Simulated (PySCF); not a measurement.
**NMR shielding calculation of C12H20Si**

C12H20Si, computed with GIAO KT3/6-31G* NMR shielding, non-relativistic, gas phase (PySCF 2.14.0).

The geometry comes from this level: GFN2-xTB. Figures and captions count atoms from 1; the log counts them from 0 in places.

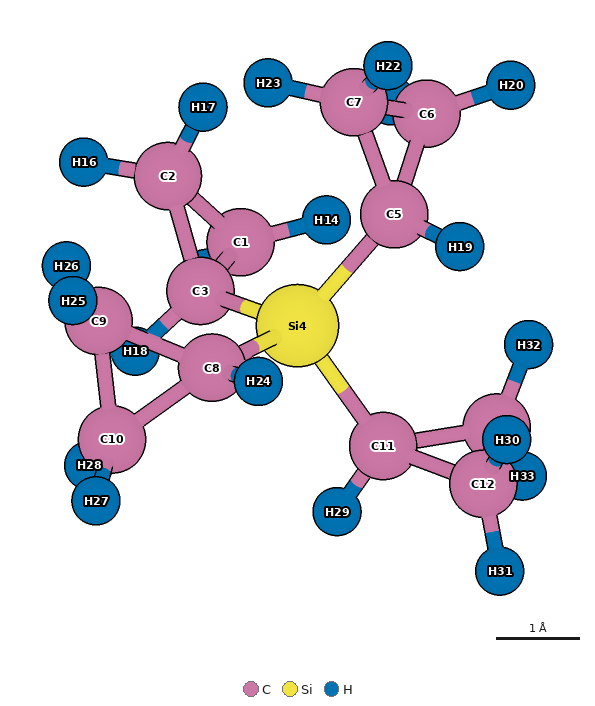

**Figure 1.** The input geometry (ball-and-stick view, seen at a tilt; atoms are numbered from 1 in the order of the input).

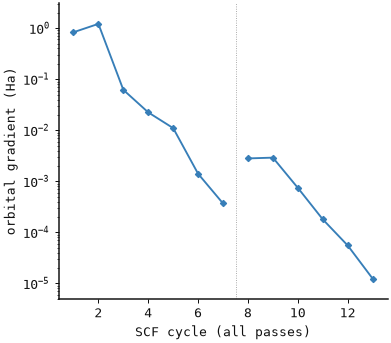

**Figure 2.** Convergence of the self-consistent field: orbital gradient against the SCF cycle. The dotted line marks the change from a coarse to the final integration grid. The first 7 cycles use a coarse grid, the final grid takes over at cycle 8, and the field converges after 13 cycles in all.

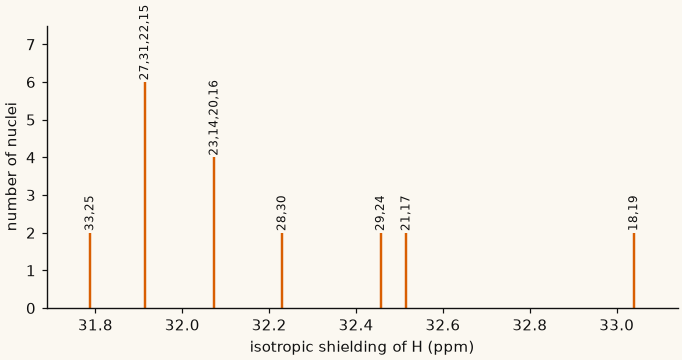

**Figure 3.** Isotropic shieldings of the hydrogen nuclei in this fixed geometry, labelled by atom number; shielding grows to the right, so chemical shift grows to the left. The least shielded is H33 (31.8 ppm), the most shielded H19 (33.0 ppm).

These pictures come from the run below.

### The input
```
{"job": {"xc": "KT3", "basis": "6-31G*", "kind": "nmr", "pop": false}, "charge": 0, "multiplicity": 1}
C      0.700150    -1.977197     1.793890
C      1.729541    -0.906733     1.937561
C      1.132983    -1.189527     0.588070
Si    -0.044972    -0.027019    -0.335990
C     -0.968313     1.294088     0.661733
C     -1.189033     1.246160     2.147007
C     -0.255534     2.257357     1.570582
C      0.950593     0.920303    -1.640584
C      2.407132     1.222080    -1.419736
C      2.005562     0.234742    -2.462264
C     -1.323951    -1.150879    -1.167649
C     -2.569599    -0.584097    -1.788265
C     -2.667219    -1.381303    -0.532101
H     -0.287629    -1.801038     2.191381
H      1.014268    -3.007549     1.874553
H      2.754083    -1.203546     2.112529
H      1.459932     0.003725     2.448185
H      1.794559    -1.733519    -0.078202
H     -1.791651     1.737059     0.110851
H     -2.139721     1.588496     2.530947
H     -0.776752     0.425008     2.710936
H     -0.560811     3.293511     1.562059
H      0.805069     2.127124     1.722285
H      0.401954     1.692703    -2.167084
H      2.789259     2.180550    -1.738443
H      2.871106     0.849682    -0.519317
H      2.107552     0.513214    -3.500752
H      2.200184    -0.810590    -2.278688
H     -0.914059    -2.009996    -1.686030
H     -2.731802     0.481179    -1.732060
H     -2.930543    -1.023843    -2.706254
H     -2.890584    -0.858263     0.385119
H     -3.098692    -2.370062    -0.582354
```

The first line tells a small driver script what to run in PySCF; the rest is the geometry in Å.

Command:
```bash
OMP_NUM_THREADS=1 python <driver script> task.json out
```

### Log
```
coarse grid: 27056 points
cycle   1  E = -768.7781715949  dE =  1.528e+00  |g| = 8.309e-01  |ddm| = 5.196e+00
cycle   2  E = -768.5738409015  dE =  2.043e-01  |g| = 1.212e+00  |ddm| = 2.484e+00
cycle   3  E = -768.9807380201  dE = -4.069e-01  |g| = 6.189e-02  |ddm| = 1.496e+00
cycle   4  E = -768.9815810192  dE = -8.430e-04  |g| = 2.239e-02  |ddm| = 9.241e-02
cycle   5  E = -768.9816806011  dE = -9.958e-05  |g| = 1.101e-02  |ddm| = 3.515e-02
cycle   6  E = -768.9817124042  dE = -3.180e-05  |g| = 1.404e-03  |ddm| = 1.364e-02
cycle   7  E = -768.9817130279  dE = -6.237e-07  |g| = 3.682e-04  |ddm| = 3.061e-03
final grid: 253864 points
cycle   8  E = -768.7384035323  dE = -2.413e-04  |g| = 2.808e-03  |ddm| = 6.150e-02
cycle   9  E = -768.7384033378  dE =  1.945e-07  |g| = 2.908e-03  |ddm| = 9.407e-03
cycle  10  E = -768.7384058127  dE = -2.475e-06  |g| = 7.444e-04  |ddm| = 5.122e-03
cycle  11  E = -768.7384059531  dE = -1.404e-07  |g| = 1.799e-04  |ddm| = 9.608e-04
cycle  12  E = -768.7384059607  dE = -7.570e-09  |g| = 5.541e-05  |ddm| = 2.245e-04
cycle  13  E = -768.7384059615  dE = -7.847e-10  |g| = 1.242e-05  |ddm| = 7.762e-05
converged SCF energy = -768.7384059615

GIAO shielding tensors (ppm)
atom      isotropic    diamagn.    paramagn.     s11        s22        s33       span
  0 C      189.777     257.372     -67.594    162.982    182.173    224.178     61.196
  1 C      189.490     257.522     -68.032    164.396    183.527    220.546     56.150
  2 C      196.865     248.879     -52.014    169.506    190.080    231.008     61.502
  3 Si     401.148     883.349    -482.202    375.163    411.400    416.880     41.716
  4 C      196.853     248.865     -52.013    169.496    190.054    231.008     61.511
  5 C      189.490     257.525     -68.035    164.373    183.541    220.555     56.182
  6 C      189.760     257.354     -67.594    162.969    182.135    224.176     61.207
  7 C      192.882     246.584     -53.702    164.625    186.470    227.553     62.928
  8 C      188.917     256.850     -67.932    163.584    182.661    220.506     56.922
  9 C      190.009     258.036     -68.027    165.648    182.461    221.917     56.269
 10 C      192.893     246.591     -53.698    164.639    186.479    227.561     62.921
 11 C      190.017     258.036     -68.019    165.640    182.472    221.939     56.298
 12 C      188.924     256.840     -67.917    163.601    182.656    220.515     56.915
 13 H       32.054      34.641      -2.587     25.866     31.303     38.993     13.127
 14 H       31.927      31.893       0.035     25.977     27.445     42.360     16.383
 15 H       32.094      31.764       0.330     26.558     27.297     42.427     15.869
 16 H       32.516      34.836      -2.320     25.312     32.172     40.063     14.751
 17 H       33.039      33.453      -0.414     25.251     31.688     42.179     16.928
 18 H       33.040      33.452      -0.412     25.250     31.692     42.179     16.928
 19 H       32.094      31.762       0.331     26.558     27.299     42.425     15.867
 20 H       32.515      34.834      -2.319     25.313     32.171     40.062     14.749
 21 H       31.927      31.886       0.041     25.976     27.444     42.360     16.384
 22 H       32.054      34.632      -2.578     25.868     31.301     38.992     13.124
 23 H       32.457      32.247       0.210     25.548     30.035     41.788     16.239
 24 H       31.788      31.543       0.245     26.113     27.240     42.012     15.899
 25 H       31.934      34.228      -2.293     25.015     31.582     39.206     14.191
 26 H       31.880      31.458       0.422     26.055     27.212     42.372     16.317
 27 H       32.229      34.104      -1.875     25.753     31.834     39.100     13.348
 28 H       32.457      32.250       0.207     25.549     30.034     41.787     16.239
 29 H       32.231      34.106      -1.875     25.754     31.836     39.102     13.348
 30 H       31.881      31.460       0.420     26.056     27.213     42.373     16.316
 31 H       31.934      34.225      -2.291     25.015     31.582     39.206     14.190
 32 H       31.788      31.540       0.248     26.111     27.239     42.013     15.902
```

### Results in brief

- outcome: converged
- total energy: −768.738406 hartree
- HOMO: −5.94 eV
- LUMO: 0.95 eV
- dipole moment: 0.18 D
- isotropic shielding, C: 188.9 to 196.9 ppm
- isotropic shielding, Si: 401.1 ppm
- isotropic shielding, H: 31.8 to 33.0 ppm
- hardware: 1 CPU thread, shared host
- wall time: 2.7 min
- peak memory: 0.99 GiB

Hardware: one thread of Arm Neoverse N1. The machine was shared with other jobs.
